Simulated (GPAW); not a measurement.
# Work function of 1T-SrClI monolayer at several levels

Wanted: work functions and dipole of 1T-SrClI monolayer, with the cost of each level. Where a layer proves gapped, the work function hangs on where the smearing puts the Fermi level, and the band edges take its place.

Method: GPAW, PAW setups; layer in a repeated cell with vacuum, relaxation of atoms and in-plane cell, in the first sound run; inputs show where later runs differ, in GPAW 26.7.0.

## 1. Set-up

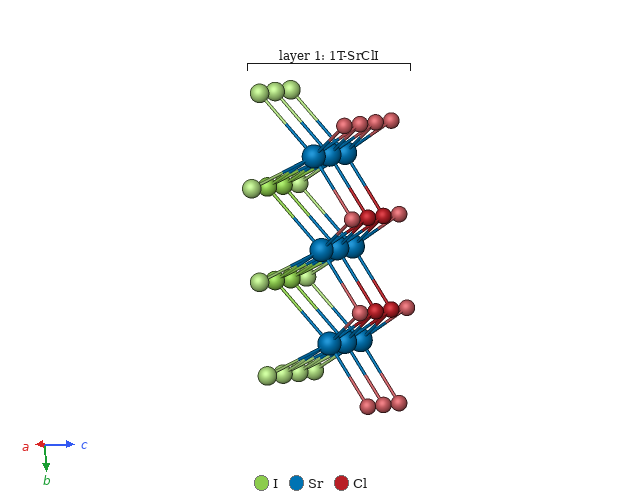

Start, viewed from the side, with the c axis across the page; iodine green, strontium blue, chlorine red. 2×2×1 cells are drawn. Some periodic images of atoms are drawn too.

The cell holds 3 atoms: 1 I, 1 Sr and 1 Cl. Cell: a = 4.265 Å, b = 4.265 Å, c = 19.657 Å, α = 90.0°, β = 90.0°, γ = 120.0°. Vacuum lies along c.

## 2. Relaxation

Forces are removed first; all later runs use this geometry.

run.py reads:

```python
import json
import numpy as np
from ase import Atoms
from ase.filters import FrechetCellFilter
from ase.optimize import BFGS
from gpaw import GPAW, PW

slab = Atoms(
    ['I', 'Sr', 'Cl'],
    positions=[
        [2.13261, 1.23126, 8.00000],
        [0.00000, 0.00000, 10.14007],
        [-0.00000, 2.46252, 11.65748]],
    cell=[[4.26521, 0.0, 0.0], [-2.13261, 3.69378, 0.0], [0.0, 0.0, 19.6575]],
    pbc=[True, True, True])

slab.calc = GPAW(mode=PW(600), xc='PBE', kpts={'size': (9, 9, 1), 'gamma': True},
                 occupations={'name': 'fermi-dirac', 'width': 0.05}, nbands='160%',
                 convergence={'density': 1e-05}, maxiter=200,
                 symmetry={'tolerance': 1e-3}, txt='slab.txt')
result = {}
# The in-plane cell is free; stress needs a cell that repeats along all three vectors
path = []
opt = BFGS(FrechetCellFilter(slab, mask=[1, 1, 0, 0, 0, 1]), maxstep=0.2)
opt.attach(lambda: path.append((slab.get_potential_energy(), slab.positions.tolist(), slab.get_forces().tolist())))
result['relaxed'] = bool(opt.run(fmax=0.02, steps=45))
result['path'] = path
result['cell'] = slab.cell.tolist()
print('in-plane lattice', slab.cell.cellpar().round(4)[[0, 1, 5]])
energy = slab.get_potential_energy()
fermi = slab.calc.get_fermi_level()
v = slab.calc.get_electrostatic_potential().mean((0, 1)) - fermi
n = slab.calc.get_pseudo_density().mean((0, 1))
L = slab.cell[2, 2]
z = np.arange(len(v)) * L / len(v)
low, high = slab.positions[:, 2].min(), slab.positions[:, 2].max()
below, above = np.interp([low - 5.8, high + 5.8], z, v)
slopes = [np.interp(x, z, np.gradient(v, z)) for x in (low - 5.8, high + 5.8)]
eps = np.array([[slab.calc.get_eigenvalues(k, s) for k in range(len(slab.calc.get_ibz_k_points()))]
                for s in range(slab.calc.get_number_of_spins())]) - fermi
top, bottom = eps[eps < 0].max(), eps[eps > 0].min()
dipole = slab.get_dipole_moment()[2]
print(f'energy {energy:.4f} eV, Fermi level {fermi:.4f} eV, dipole {dipole:.5f} e A')
print(f'potential 5.8 A off the faces, from the Fermi level: lower {below:.4f} eV, upper {above:.4f} eV')
print(f'slope of the potential there: lower {slopes[0]:.5f}, upper {slopes[1]:.5f} eV/A')
print(f'nearest levels on the mesh: {top:.4f} and {bottom:.4f} eV')
print('magnetic moment', round(slab.get_magnetic_moment(), 3))
result.update(energy=energy, fermi=fermi, dipole=dipole, below=below, above=above, slopes=slopes, edges=[top, bottom],
              z=z.tolist(), v=v.tolist(), n=n.tolist(), positions=slab.positions.tolist(),
              forces=slab.get_forces(apply_constraint=False).tolist(), moments=slab.get_magnetic_moments().tolist())
json.dump(result, open('result.json', 'w'))
```

Run with:

```console
$ OMP_NUM_THREADS=1 OPENBLAS_NUM_THREADS=1 python run.py
```

What it wrote:

```text
Step          Energy          fmax
BFGS:    0      -11.027879        0.655229
BFGS:    1      -11.041023        0.610064
BFGS:    2      -11.147658        0.439121
BFGS:    3      -11.155147        0.454502
BFGS:    4      -11.168342        0.429657
BFGS:    5      -11.186034        0.333254
BFGS:    6      -11.205367        0.195484
BFGS:    7      -11.213243        0.101776
BFGS:    8      -11.214160        0.104603
BFGS:    9      -11.214433        0.086809
BFGS:   10      -11.214759        0.050267
BFGS:   11      -11.215035        0.015070
in-plane lattice [  4.6093   4.6093 120.0001]
energy -11.2150 eV, Fermi level -1.9450 eV, dipole 0.09768 e A
potential 5.8 A off the faces, from the Fermi level: lower 4.6475 eV, upper 4.4116 eV
slope of the potential there: lower 0.04880, upper 0.04883 eV/A
nearest levels on the mesh: -2.1122 and 2.2629 eV
magnetic moment 0.0
```

Wall time 6.5 min (1 thread of Intel Xeon Platinum 8488C (Sapphire Rapids), shared host); peak memory 0.53 GiB.

Numbers from this step:

* dipole along the normal: 0.09768 e·Å
* levels nearest the Fermi level on the mesh: -2.112, 2.263 eV from the Fermi level

The electrostatic potential energy of an electron (without an applied field's), less the Fermi level, planar mean by z:

```
z (Å)  electrostatic potential energy of an electron (without an applied field's), less the Fermi level, planar mean (eV)
    0                                                                                                                4.53
    1                                                                                                                4.58
    2                                                                                                                4.63
    3                                                                                                                4.68
    4                                                                                                                4.72
    5                                                                                                                4.77
    6                                                                                                                4.76
    7                                                                                                                3.66
    8                                                                                                               -9.17
    9                                                                                                               -2.00
   10                                                                                                               -9.45
   11                                                                                                               -5.28
   12                                                                                                              0.0135
   13                                                                                                                4.04
   14                                                                                                                4.25
   15                                                                                                                4.30
   16                                                                                                                4.35
   17                                                                                                                4.40
   18                                                                                                                4.45
   19                                                                                                                4.50
```

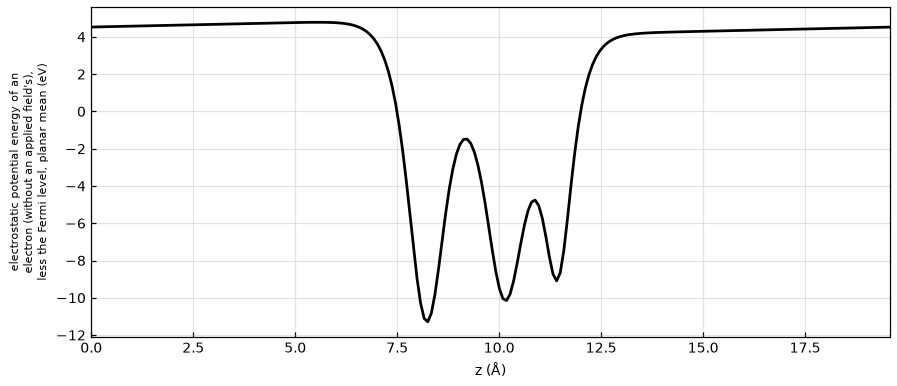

Electrostatic potential energy of an electron (without an applied field's), less the Fermi level, planar mean against z.

The pseudo valence density, planar mean oscillates, so the rows of the table below give means over windows of 1 Å about each position, cut where the curve ends. Its maxima inside the range that stand out by 2 % of the span (Å: e/Å³): 7.7: 0.213, 8.8: 0.232, 10.2: 0.441. Its minima: 8.2: 0.109, 9.3: 0.179.

Table of pseudo valence density, planar mean by z; means over each step:

```
z (Å)  pseudo valence density, planar mean (e/Å³)
    4                                      1.1e-5
    5                                      2.3e-4
    6                                     0.00439
    7                                      0.0711
    8                                       0.165
    9                                       0.202
   10                                       0.358
   11                                       0.310
   12                                       0.178
   13                                      0.0151
   14                                      5.9e-4
   15                                      2.5e-5
```

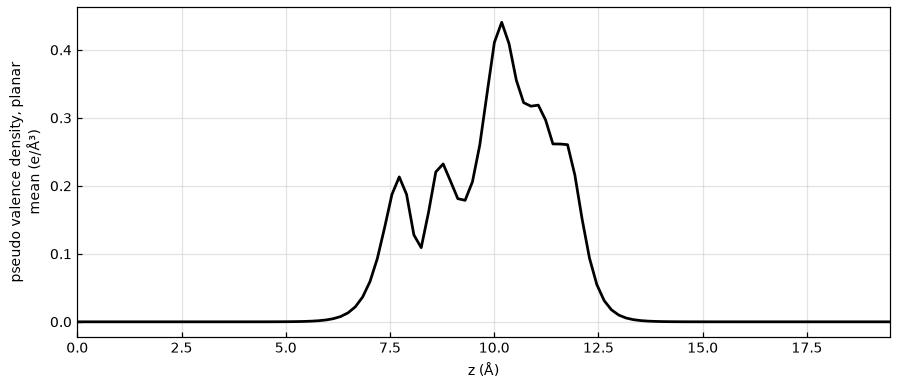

Pseudo valence density, planar mean, plotted against z.

The relaxation lowered the energy of the cell by 0.187 eV (energies extrapolated to zero smearing; the optimiser's log prints free energies). The largest force left on a free atom is 0.015 eV/Å.

## 3. Plane waves, PBE

With the geometry fixed, the planar mean of the potential gives the vacuum level on each side.

This step: GPAW, PAW setups; slab in vacuum (GPAW 26.7.0).

The cell differs from the one that the last finished run ended in (c 19.657 → 19.226 Å).

Changes to run.py since step 2:

```diff
@@ -3,4 +3,2 @@
 from ase import Atoms
-from ase.filters import FrechetCellFilter
-from ase.optimize import BFGS
 from gpaw import GPAW, PW
@@ -10,21 +8,14 @@
     positions=[
-        [2.13261, 1.23126, 8.00000],
-        [0.00000, 0.00000, 10.14007],
-        [-0.00000, 2.46252, 11.65748]],
-    cell=[[4.26521, 0.0, 0.0], [-2.13261, 3.69378, 0.0], [0.0, 0.0, 19.6575]],
-    pbc=[True, True, True])
+        [2.30464, 1.33058, 8.00000],
+        [0.00000, -0.00000, 9.93245],
+        [0.00000, 2.66116, 11.22558]],
+    cell=[[4.60926, 0.0, 0.0], [-2.30464, 3.99174, 0.0], [0.0, 0.0, 19.2256]],
+    pbc=[True, True, False])
 
-slab.calc = GPAW(mode=PW(600), xc='PBE', kpts={'size': (9, 9, 1), 'gamma': True},
+slab.calc = GPAW(mode=PW(400), xc='PBE', kpts={'size': (9, 9, 1), 'gamma': True},
                  occupations={'name': 'fermi-dirac', 'width': 0.05}, nbands='160%',
                  convergence={'density': 1e-05}, maxiter=200,
+                 poissonsolver={'dipolelayer': 'xy'},
                  symmetry={'tolerance': 1e-3}, txt='slab.txt')
 result = {}
-# The in-plane cell is free; stress needs a cell that repeats along all three vectors
-path = []
-opt = BFGS(FrechetCellFilter(slab, mask=[1, 1, 0, 0, 0, 1]), maxstep=0.2)
-opt.attach(lambda: path.append((slab.get_potential_energy(), slab.positions.tolist(), slab.get_forces().tolist())))
-result['relaxed'] = bool(opt.run(fmax=0.02, steps=45))
-result['path'] = path
-result['cell'] = slab.cell.tolist()
-print('in-plane lattice', slab.cell.cellpar().round(4)[[0, 1, 5]])
 energy = slab.get_potential_energy()
```

What it wrote:

```text
energy -11.1667 eV, Fermi level -1.7476 eV, dipole 0.07651 e A
potential 5.8 A off the faces, from the Fermi level: lower 4.7628 eV, upper 4.0116 eV
slope of the potential there: lower -0.00001, upper 0.00003 eV/A
nearest levels on the mesh: -2.2276 and 2.1104 eV
magnetic moment 0.0
```

Elapsed: 22 s, on 1 thread; peak memory 0.24 GiB.

Numbers from this step:

| Property | Result |
| --- | --- |
| dipole along the normal | 0.07651 e·Å |
| levels nearest the Fermi level on the mesh | -2.228, 2.110 eV from the Fermi level |
| upper work function | 4.012 eV |
| lower work function | 4.763 eV |
| upper ionisation energy | 6.239 eV |

The electrostatic potential energy of an electron (without an applied field's), less the Fermi level, planar mean by z:

```
z (Å)  electrostatic potential energy of an electron (without an applied field's), less the Fermi level, planar mean (eV)
    0                                                                                                                4.39
    2                                                                                                                4.76
    4                                                                                                                4.76
    6                                                                                                                4.65
    8                                                                                                               -11.4
   10                                                                                                               -10.1
   12                                                                                                                1.86
   14                                                                                                                4.01
   16                                                                                                                4.01
   18                                                                                                                4.01
```

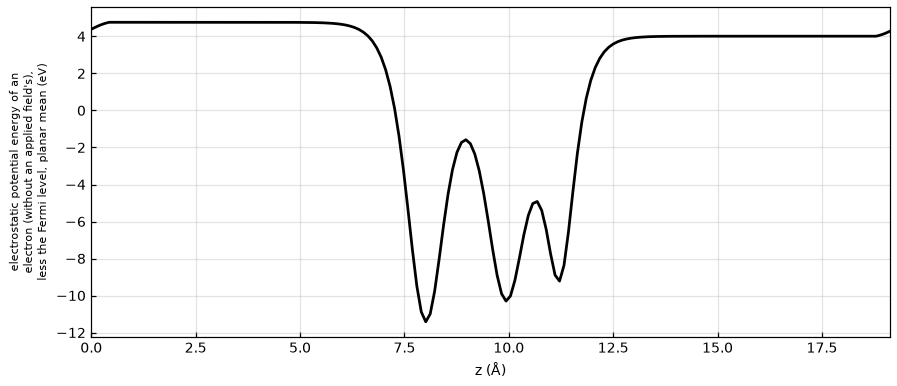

Electrostatic potential energy of an electron (without an applied field's), less the Fermi level, planar mean, plotted against z.

The pseudo valence density, planar mean oscillates, so the rows of the table below give means over windows of 1 Å about each position, cut where the curve ends. Its maxima inside the range that stand out by 2 % of the span (Å: e/Å³): 7.5: 0.212, 8.5: 0.233, 10.0: 0.434. Its minima: 7.9: 0.117, 9.0: 0.177.

The pseudo valence density, planar mean by z; means over each step:

```
z (Å)  pseudo valence density, planar mean (e/Å³)
    4                                      2.0e-5
    5                                      4.2e-4
    6                                     0.00866
    7                                       0.107
    8                                       0.169
    9                                       0.212
   10                                       0.377
   11                                       0.293
   12                                       0.130
   13                                     0.00798
   14                                      3.1e-4
   15                                      1.3e-5
```

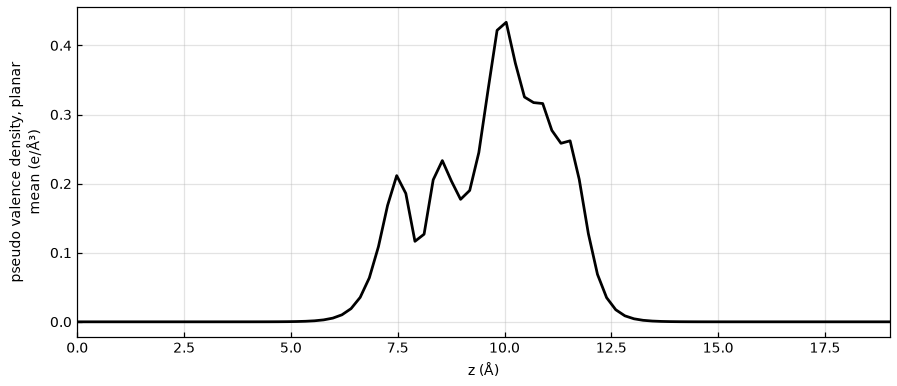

Pseudo valence density, planar mean, plotted against z.

The layer is gapped, so the Fermi level lies somewhere inside the gap, set by smearing and numerics, and these work functions are no property of the material; the band edges below the vacuum level are. The potential is flat to 2.6e-5 eV/Å where it is read, so the vacuum is wide enough.

## 4. Self-consistent run: xc = "LDA"

The same geometry under LDA, to see how far the functional moves the levels against the vacuum.

Changes to run.py since step 3:

```diff
@@ -14,3 +14,3 @@
 
-slab.calc = GPAW(mode=PW(400), xc='PBE', kpts={'size': (9, 9, 1), 'gamma': True},
+slab.calc = GPAW(mode=PW(400), xc='LDA', kpts={'size': (9, 9, 1), 'gamma': True},
                  occupations={'name': 'fermi-dirac', 'width': 0.05}, nbands='160%',
```

What it wrote:

```text
energy -12.1686 eV, Fermi level -2.0212 eV, dipole 0.07413 e A
potential 5.8 A off the faces, from the Fermi level: lower 5.0094 eV, upper 4.2816 eV
slope of the potential there: lower -0.00001, upper 0.00003 eV/A
nearest levels on the mesh: -2.1683 and 1.9269 eV
magnetic moment 0.0
```

The job ended after 20 s (1 thread; peak memory 0.23 GiB).

Numbers from this step:

```
dipole along the normal                    : 0.07413 e·Å
levels nearest the Fermi level on the mesh : -2.168, 1.927 eV from the Fermi level
upper work function                        : 4.282 eV
lower work function                        : 5.009 eV
upper ionisation energy                    : 6.450 eV
```

Table of electrostatic potential energy of an electron (without an applied field's), less the Fermi level, planar mean by z:

```
z (Å)  electrostatic potential energy of an electron (without an applied field's), less the Fermi level, planar mean (eV)
    0                                                                                                                4.65
    1                                                                                                                5.01
    2                                                                                                                5.01
    3                                                                                                                5.01
    4                                                                                                                5.01
    5                                                                                                                5.00
    6                                                                                                                4.90
    7                                                                                                                2.78
    8                                                                                                               -11.1
    9                                                                                                               -1.29
   10                                                                                                               -9.76
   11                                                                                                               -7.43
   12                                                                                                                2.13
   13                                                                                                                4.20
   14                                                                                                                4.28
   15                                                                                                                4.28
   16                                                                                                                4.28
   17                                                                                                                4.28
   18                                                                                                                4.28
   19                                                                                                                4.42
```

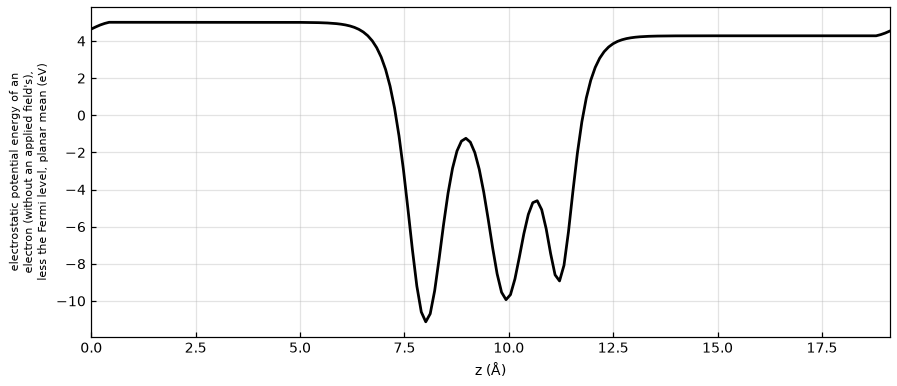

Electrostatic potential energy of an electron (without an applied field's), less the Fermi level, planar mean against z.

The pseudo valence density, planar mean oscillates, so the rows of the table below give means over windows of 2 Å about each position, cut where the curve ends. Its maxima inside the range that stand out by 2 % of the span (Å: e/Å³): 7.5: 0.212, 8.5: 0.234, 10.0: 0.435. Its minima: 7.9: 0.116, 9.0: 0.177.

Table of pseudo valence density, planar mean by z; means over each step:

```
z (Å)  pseudo valence density, planar mean (e/Å³)
    2                                           0
    4                                      4.6e-5
    6                                      0.0184
    8                                       0.175
   10                                       0.322
   12                                       0.136
   14                                      8.0e-4
   16                                      1.3e-6
```

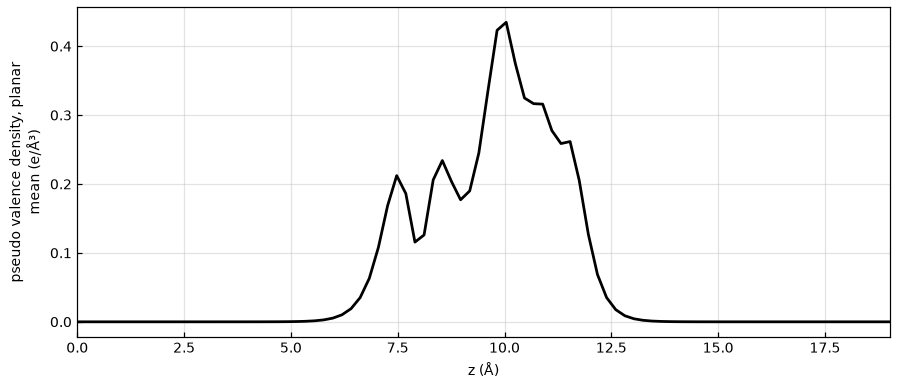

Pseudo valence density, planar mean against z.

Force by atom:

```
atom  x (eV/Å)  y (eV/Å)  z (eV/Å)   size
  I1     0.000     0.000     0.395  0.395
 Sr2     0.000     0.000    -0.081  0.081
 Cl3     0.000     0.000    -0.314  0.314
```

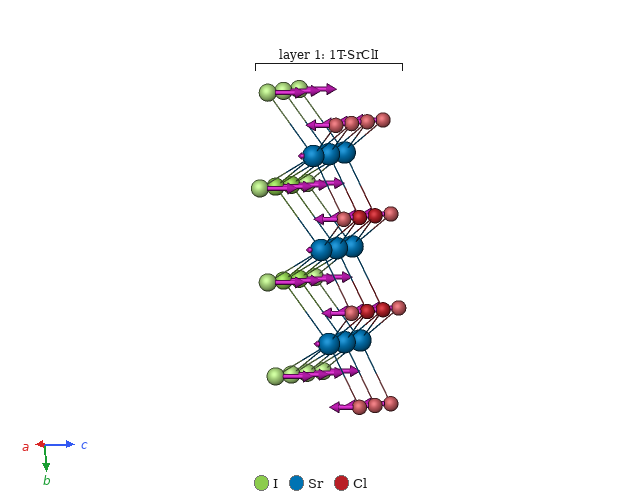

Force as arrows, the longest 0.395 eV/Å. 2×2×1 cells are drawn. Some periodic images of atoms are drawn too.

The highest filled level lies 2.17 eV under the Fermi level, so the ionisation energy from the upper face is 4.282 + 2.17 = 6.450 eV, against 6.239 eV in the base run.

(Continued in part 2 of 3.)

[Logs are printed without paths, hosts, clocks, repeated set-up lines and the standing remarks that a program may print on its own settings, such as how far it seeks lower states.]

[Hosts, paths, dates, database ids (printed as entryN), source tags and the programs' standing remarks are cut or masked in the printed files.]
